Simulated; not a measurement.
# 2,6-anthraquinone with thiolate ends, between Au (111) faces with pyramids

Wanted: the relaxed junction, T(E), conductance and thermopower.

Calculated with an electronic-structure code; DFT PBE, plane waves, PAW; relaxation of a junction, electrodes held but for their tips, in the first sound run; inputs show where later runs differ.

## 1. The structure

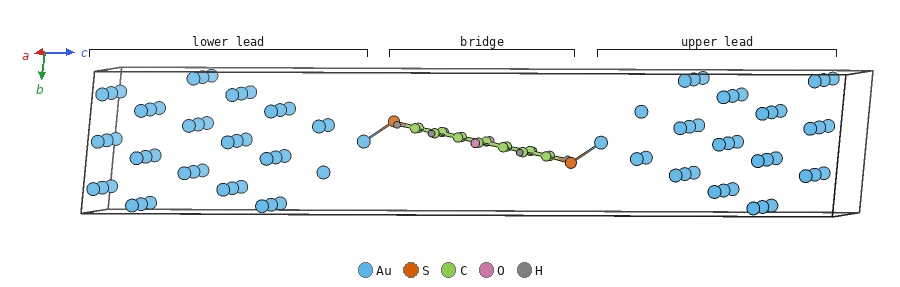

Start, viewed from the side, with the c axis across the page; gold blue, sulfur orange, carbon green, oxygen pink, hydrogen grey.

The cell holds 113 atoms: 89 Au, 2 S, 14 C, 2 O and 6 H. Cell: a = 8.825 Å, b = 8.825 Å, c = 41.637 Å, α = 90.0°, β = 90.0°, γ = 60.0°. Electrodes: Au (111) 3x3 face with a four-atom pyramid; the apex atoms were set 13.152 Å apart; the free molecule is O=C1c2ccc(S)cc2C(=O)c2ccc(S)cc21. Regions: lower lead, 49 atoms (49 Au); bridge, 24 atoms (2 S, 14 C, 2 O and 6 H); upper lead, 40 atoms (40 Au). The structure is stacked along c, and the current runs across the ab planes.

## 2. Relaxation of the scattering region

The bridge and the electrodes' tips relax, while 81 atoms stay at the lead's spacing, so that the ends still repeat as a lead.

Contents of input.yaml:

```yaml
crystal:
  lattice:
    - [8.8246926292, 0.0, 0.0]
    - [4.4123463146, 7.6424079975, 0.0]
    - [0.0, 0.0, 41.6369603685]
  atoms:
    - { symbol: Au, position: [0.5, 0.5, 0.0] }
    - { symbol: Au, position: [0.5, 0.833333333, 0.0] }
    - { symbol: Au, position: [0.5, 0.166666667, 0.0] }
    - { symbol: Au, position: [0.833333333, 0.5, 0.0] }
    - { symbol: Au, position: [0.833333333, 0.833333333, 0.0] }
    - { symbol: Au, position: [0.833333333, 0.166666667, 0.0] }
    - { symbol: Au, position: [0.166666667, 0.5, 0.0] }
    - { symbol: Au, position: [0.166666667, 0.833333333, 0.0] }
    - { symbol: Au, position: [0.166666667, 0.166666667, 0.0] }
    - { symbol: Au, position: [0.611111111, 0.611111111, 0.057683777] }
    - { symbol: Au, position: [0.611111111, 0.944444444, 0.057683777] }
    - { symbol: Au, position: [0.611111111, 0.277777778, 0.057683777] }
    - { symbol: Au, position: [0.944444444, 0.611111111, 0.057683777] }
    - { symbol: Au, position: [0.944444444, 0.944444444, 0.057683777] }
    - { symbol: Au, position: [0.944444444, 0.277777778, 0.057683777] }
    - { symbol: Au, position: [0.277777778, 0.611111111, 0.057683777] }
    - { symbol: Au, position: [0.277777778, 0.944444444, 0.057683777] }
    - { symbol: Au, position: [0.277777778, 0.277777778, 0.057683777] }
    - { symbol: Au, position: [0.722222222, 0.722222222, 0.115367553] }
    - { symbol: Au, position: [0.722222222, 0.055555556, 0.115367553] }
    - { symbol: Au, position: [0.722222222, 0.388888889, 0.115367553] }
    - { symbol: Au, position: [0.055555556, 0.722222222, 0.115367553] }
    - { symbol: Au, position: [0.055555556, 0.055555556, 0.115367553] }
    - { symbol: Au, position: [0.055555556, 0.388888889, 0.115367553] }
    - { symbol: Au, position: [0.388888889, 0.722222222, 0.115367553] }
    - { symbol: Au, position: [0.388888889, 0.055555556, 0.115367553] }
    - { symbol: Au, position: [0.388888889, 0.388888889, 0.115367553] }
    - { symbol: Au, position: [0.833333333, 0.833333333, 0.17305133] }
    - { symbol: Au, position: [0.833333333, 0.166666667, 0.17305133] }
    - { symbol: Au, position: [0.833333333, 0.5, 0.17305133] }
[... 77 atom lines left out ...]
    - { symbol: Au, position: [0.055555556, 0.722222222, 0.942316223] }
    - { symbol: Au, position: [0.055555556, 0.055555556, 0.942316223] }
    - { symbol: Au, position: [0.055555556, 0.388888889, 0.942316223] }
    - { symbol: Au, position: [0.388888889, 0.722222222, 0.942316223] }
    - { symbol: Au, position: [0.388888889, 0.055555556, 0.942316223] }
    - { symbol: Au, position: [0.388888889, 0.388888889, 0.942316223] }
kpoints:
  mp_grid: { grid: [2, 2, 1] }
scf:
  occupations: { method: fermi_dirac, width: 0.1 }
hamiltonian:
  xc: pbe
relax:
  constraints:
    - { sites: [0, 1, 2, 3, 4, 5, 6, 7, 8, 9, 10, 11, 12, 13, 14, 15, 16, 17, 18, 19, 20, 21, 22, 23, 24, 25, 26, 27, 28, 29, 30, 31, 32, 33, 34, 35, 36, 37, 38, 39, 40, 41, 42, 43, 44, 77, 78, 79, 80, 81, 82, 83, 84, 85, 86, 87, 88, 89, 90, 91, 92, 93, 94, 95, 96, 97, 98, 99, 100, 101, 102, 103, 104, 105, 106, 107, 108, 109, 110, 111, 112] }
  f_tol: 0.05
  max_steps: 35
```

Launch:

```sh
> dft run input.yaml --threads 16 --pin off --max-ram 61440MiB --backend cuda --events-out ev --progress --plain --runs-dir out
```

Numbers of over 12 decimals in the logs are rounded to 6 here.

Output:

```text
Warning: at least one further symmetry operation maps every atom of the structure, as the run holds it, onto an atom to within 4.36e-5 (fractional), and is not used: no operation is sought that the atoms, as the run holds them, miss by more than 2.00e-5, twice crystal.symmetry.tolerance (1.0e-5). The run uses 1 unitary operations. The run imposes no operation that its atoms and lattice do not hold. Figures that only  [...]
Engine: dft, aarch64-unknown-linux-gnu
Pseudopotentials: kind: paw
Pseudopotential: Au, paw, valence charge 19, recommended cutoff 420 eV (normal), Au.paw
Pseudopotential: S, paw, valence charge 6, recommended cutoff 420 eV (normal), S.paw
Pseudopotential: C, paw, valence charge 4, recommended cutoff 420 eV (normal), C.paw
Pseudopotential: O, paw, valence charge 6, recommended cutoff 420 eV (normal), O.paw
Pseudopotential: H, paw, valence charge 1, recommended cutoff 420 eV (normal), H.paw
Functional definition: PBE
  parameter kappa = 0.804
  parameter beta = 0.066725
  exchange = pbe_x(kappa = kappa, mu = beta*pi^2/3)
  correlation = pbe_c(beta = beta)
[...]
Crystal: 113 atoms, lattice volume = 2808.076 Å³
Basis set: ecut = 420 eV, 54877 PW (Γ), exchange–correlation on 120×120×576 points (8 copies of the dense FFT grid, shifted against one another)
Bands: 1067, of which v1, the nominal top of the filled ones, is band 889 counted from 1 (888 counted from 0)
Symmetry: 1 space group operations
Space group: P1 (ITA 1), of the structure as read, at distance tolerance 1.4e-4 Å
k-points: 4
Non-local potential: Au, projectors of the file, l = 0: 3, l = 1: 2, l = 2: 2, l = 3: 1
Non-local potential: S, projectors of the file, l = 0: 2, l = 1: 2, l = 2: 2
Non-local potential: C, projectors of the file, l = 0: 2, l = 1: 2, l = 2: 1
Non-local potential: O, projectors of the file, l = 0: 2, l = 1: 2, l = 2: 1
Non-local potential: H, projectors of the file, l = 0: 2, l = 1: 1
PAW form: soft (Blöchl's): semilocal exchange-correlation on the pseudo side does not see the compensation charge
PAW one-centre angular grid: Au, 590 points (default); XC on 64 Gauss nodes
PAW one-centre angular grid: S, 110 points (default); XC on 64 Gauss nodes
PAW one-centre angular grid: C, 110 points (default); XC on 64 Gauss nodes
PAW one-centre angular grid: O, 110 points (default); XC on 64 Gauss nodes
PAW one-centre angular grid: H, 110 points (default); XC on 64 Gauss nodes
Initial density: superposition of atomic densities (neutral atoms: chi_scale 0, normalization atom), corrected by the library's trained network
Initial wavefunctions: pseudopotential atomic-orbital guess
[...]
Functional: x = pbe(κ = 0.804, μ = 0.219515), c = pbe(β = 0.066725)
SCF iter   1: F=—  HF=-1176822.479488 eV  |F-HF|=—  |Δ(HF+E_count)|=         —  Δρ=4.55e-3  dr2=3.57e1  ethr=1.77e-3  ⟨swp⟩=6.0  Hψ=16089  notcnv=0  defer=293
preconditioner: auto → LDOS  [metal: Δε(μ)=0.018 eV  Ē_g=9.157 eV  σ=0.100 eV  W_gap=0.04  n_scr=776 (ndim 8)  ℏωp=22.9 eV  f_vac=0.336  D(μ)=47.99/eV (n_scr^D=280)  β→1.0]
SCF iter   2: F=—  HF=-1176822.030292 eV  |F-HF|=—  |Δ(HF+E_count)|=   4.49e-1  Δρ=7.99e-3  dr2=1.33e1  ethr=1.77e-3  ⟨swp⟩=2.0  Hψ=4972  notcnv=0  defer=453
[...]
SCF iter   9: F=-1176821.767350 eV  HF=-1176821.767369 eV  |F-HF|=1.90e-5  |Δ(HF+E_count)|=   1.06e-5  Δρ=1.44e-5  dr2=2.07e-5  ethr=3.52e-9  ⟨swp⟩=2.0  Hψ=12235  notcnv=0
SCF 1 converged in 9 iterations: F = -1176821.767350 eV  dr2 = 2.07e-5
  greatest PAW one-centre occupation: 1.000 electrons in one spin orbital (limit 2), on the Au atom at site 81 (counted from 0), in its partial waves of l = 0
relax step   1: F+E_penalty+E_count = -1176821.76735013 eV  Δ(F+E_penalty+E_count) = +0.000e0 eV  max|allowed force component| = 1.194e0 eV/Å  Δτ_max = 0.0000 Å  (9 SCF iters, dr2 threshold 6.25e-5 eV, accepted)
[...]
SCF 2 converged in 6 iterations: F = -1176822.605578 eV  dr2 = 2.49e-5
relax step   2: F+E_penalty+E_count = -1176822.60557788 eV  Δ(F+E_penalty+E_count) = -8.382e-1 eV  max|allowed force component| = 4.549e-1 eV/Å  Δτ_max = 0.1951 Å  (6 SCF iters, dr2 threshold 8.92e-5 eV, accepted)
[...]
SCF 3 converged in 7 iterations: F = -1176822.863775 eV  dr2 = 1.76e-6
relax step   3: F+E_penalty+E_count = -1176822.86377541 eV  Δ(F+E_penalty+E_count) = -2.582e-1 eV  max|allowed force component| = 2.612e-1 eV/Å  Δτ_max = 0.1950 Å  (7 SCF iters, dr2 threshold 1.29e-5 eV, accepted)
[...]
relax step   4: F+E_penalty+E_count = -1176822.91407855 eV  Δ(F+E_penalty+E_count) = -5.030e-2 eV  max|allowed force component| = 1.567e-1 eV/Å  Δτ_max = 0.0767 Å  (6 SCF iters, dr2 threshold 9.90e-6 eV, accepted)
[...]
relax step   5: F+E_penalty+E_count = -1176822.93738698 eV  Δ(F+E_penalty+E_count) = -2.331e-2 eV  max|allowed force component| = 8.139e-2 eV/Å  Δτ_max = 0.1274 Å  (7 SCF iters, dr2 threshold 8.10e-6 eV, accepted)
[...]
SCF 6 converged in 8 iterations: F = -1176822.941058 eV  dr2 = 8.68e-9
relax step   6: F+E_penalty+E_count = -1176822.94105768 eV  Δ(F+E_penalty+E_count) = -3.671e-3 eV  max|allowed force component| = 2.718e-2 eV/Å  Δτ_max = 0.0418 Å  (8 SCF iters, accepted)
SCF converged after 8 iterations
[...]
- { symbol: C, position: [0.704811, 0.445874, 0.443449] }
    - { symbol: C, position: [0.604157, 0.472408, 0.471214] }
    - { symbol: C, position: [0.668275, 0.498757, 0.502452] }
    - { symbol: O, position: [0.807122, 0.498692, 0.504716] }
    - { symbol: C, position: [0.555752, 0.526348, 0.531170] }
    - { symbol: C, position: [0.613318, 0.550398, 0.560873] }
    - { symbol: C, position: [0.512139, 0.577630, 0.588513] }
    - { symbol: C, position: [0.351586, 0.579502, 0.586057] }
    - { symbol: C, position: [0.295162, 0.554151, 0.556552] }
    - { symbol: C, position: [0.395816, 0.527616, 0.528787] }
    - { symbol: C, position: [0.331698, 0.501267, 0.497549] }
    - { symbol: O, position: [0.192852, 0.501330, 0.495285] }
    - { symbol: C, position: [0.444220, 0.473677, 0.468830] }
    - { symbol: C, position: [0.386654, 0.449629, 0.439127] }
    - { symbol: S, position: [0.592152, 0.617058, 0.624221] }
    - { symbol: H, position: [0.727910, 0.397174, 0.392472] }
    - { symbol: H, position: [0.828474, 0.444662, 0.445896] }
    - { symbol: H, position: [0.738237, 0.547390, 0.561968] }
    - { symbol: H, position: [0.272062, 0.602854, 0.607529] }
    - { symbol: H, position: [0.171499, 0.555363, 0.554105] }
    - { symbol: H, position: [0.261735, 0.452637, 0.438033] }
    - { symbol: Au, position: [0.505783, 0.512204, 0.666348] }
    - { symbol: Au, position: [0.617803, 0.616315, 0.717449] }
    - { symbol: Au, position: [0.276306, 0.605714, 0.715888] }
    - { symbol: Au, position: [0.604202, 0.279610, 0.715484] }
    - { symbol: Au, position: [0.388888889, 0.388889, 0.769264894] }
    - { symbol: Au, position: [0.388889, 0.722222, 0.769264894] }
    - { symbol: Au, position: [0.388888889, 0.055555556, 0.769264894] }
    - { symbol: Au, position: [0.722222, 0.388889, 0.769264894] }
    - { symbol: Au, position: [0.722222, 0.722222, 0.769264894] }
    - { symbol: Au, position: [0.722222, 0.055555556, 0.769264894] }
    - { symbol: Au, position: [0.055556, 0.388889, 0.769264894] }
    - { symbol: Au, position: [0.055556, 0.722222, 0.769264894] }
    - { symbol: Au, position: [0.055556, 0.055555556, 0.769264894] }
    - { symbol: Au, position: [0.5, 0.5, 0.826949] }
    - { symbol: Au, position: [0.500000, 0.833333, 0.826949] }
    - { symbol: Au, position: [0.5, 0.166667, 0.826949] }
    - { symbol: Au, position: [0.833333, 0.5, 0.826949] }
    - { symbol: Au, position: [0.833333, 0.833333, 0.826949] }
    - { symbol: Au, position: [0.833333, 0.166667, 0.826949] }
    - { symbol: Au, position: [0.166666667, 0.5, 0.826949] }
    - { symbol: Au, position: [0.166666667, 0.833333, 0.826949] }
    - { symbol: Au, position: [0.166666667, 0.166667, 0.826949] }
    - { symbol: Au, position: [0.611111111, 0.611111, 0.884632447] }
    - { symbol: Au, position: [0.611111111, 0.944444, 0.884632447] }
    - { symbol: Au, position: [0.611111111, 0.277778, 0.884632447] }
    - { symbol: Au, position: [0.944444, 0.611111, 0.884632447] }
    - { symbol: Au, position: [0.944444, 0.944444, 0.884632447] }
    - { symbol: Au, position: [0.944444, 0.277778, 0.884632447] }
    - { symbol: Au, position: [0.277777778, 0.611111, 0.884632447] }
    - { symbol: Au, position: [0.277778, 0.944444, 0.884632447] }
    - { symbol: Au, position: [0.277777778, 0.277778, 0.884632447] }
    - { symbol: Au, position: [0.722222, 0.722222, 0.942316] }
    - { symbol: Au, position: [0.722222, 0.055555556, 0.942316] }
    - { symbol: Au, position: [0.722222, 0.388889, 0.942316] }
    - { symbol: Au, position: [0.055556, 0.722222, 0.942316] }
    - { symbol: Au, position: [0.055556, 0.055555556, 0.942316] }
    - { symbol: Au, position: [0.055556, 0.388889, 0.942316] }
    - { symbol: Au, position: [0.388889, 0.722222, 0.942316] }
    - { symbol: Au, position: [0.388888889, 0.055555556, 0.942316] }
    - { symbol: Au, position: [0.388888889, 0.388889, 0.942316] }
```

The job ended after 16 s (1 × NVIDIA GB200 with 16 threads of Arm Neoverse V2, shared host; peak memory 2.2 GiB).

This run has no spin polarisation although its electron count is odd.

The steps of the relaxation:

| step | energy less that of the first step (eV) | largest force component (eV/Å) |
| --- | --- | --- |
| 1 | 0.0000 | 1.1945 |
| 2 | -0.8382 | 0.4549 |
| 3 | -1.0964 | 0.2612 |
| 4 | -1.1467 | 0.1567 |
| 5 | -1.1700 | 0.0814 |
| 6 | -1.1737 | 0.0272 |

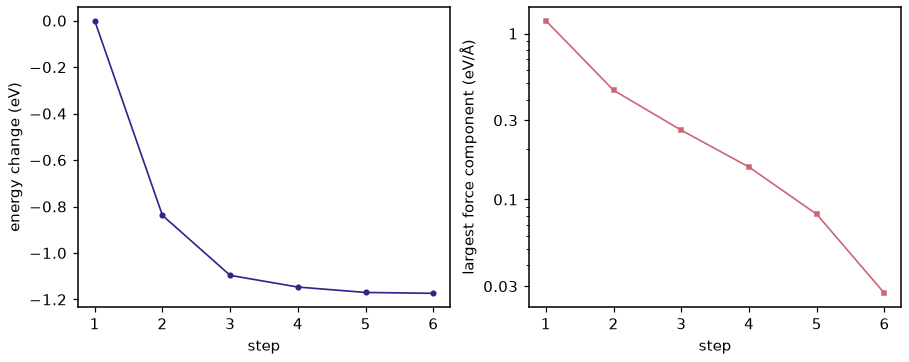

Energy and largest force along the relaxation.

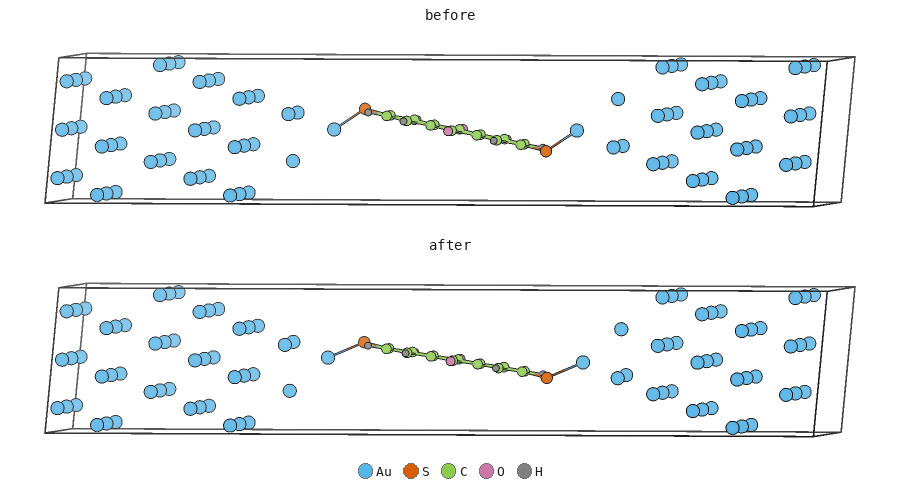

The structure before and after the relaxation, drawn at the same scale.

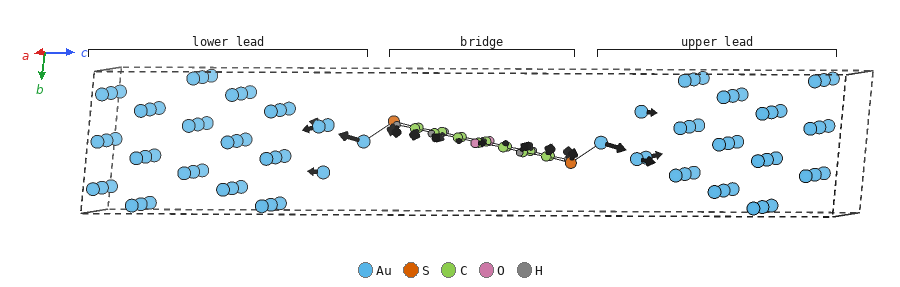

Displacements in the relaxation, exaggerated; the longest in the cell stands for 0.38 Å.

The atoms that moved most (Å):

| atom | dx | dy | dz | length |
| --- | --- | --- | --- | --- |
| Au74 | 0.105 | 0.093 | 0.350 | 0.377 |
| Au49 | -0.105 | -0.093 | -0.350 | 0.377 |
| H68 | 0.211 | 0.172 | 0.025 | 0.273 |
| H71 | -0.211 | -0.172 | -0.025 | 0.273 |
| Au75 | 0.082 | 0.040 | 0.244 | 0.261 |
| Au46 | -0.082 | -0.040 | -0.244 | 0.261 |
| S50 | 0.169 | 0.176 | -0.016 | 0.245 |
| S67 | -0.169 | -0.176 | 0.016 | 0.245 |

This step gave:

- energy at zero smearing: -1176822.2185 eV

The largest force component on a free atom ends at 0.027 eV/Å, under the limit of 0.05. The apex atoms end 13.86 Å apart, and their nearest bridge atoms lie at 2.28 Å (Au–S) and 2.28 Å (Au–S).

(Continued in part 2 of 3.)

[Logs are printed without paths, hosts, clocks, repeated set-up lines and the standing remarks that a program may print on its own settings, such as how far it seeks lower states.]

[Hosts, paths, dates, database ids (printed as entryN), source tags and the programs' standing remarks are cut or masked in the printed files.]
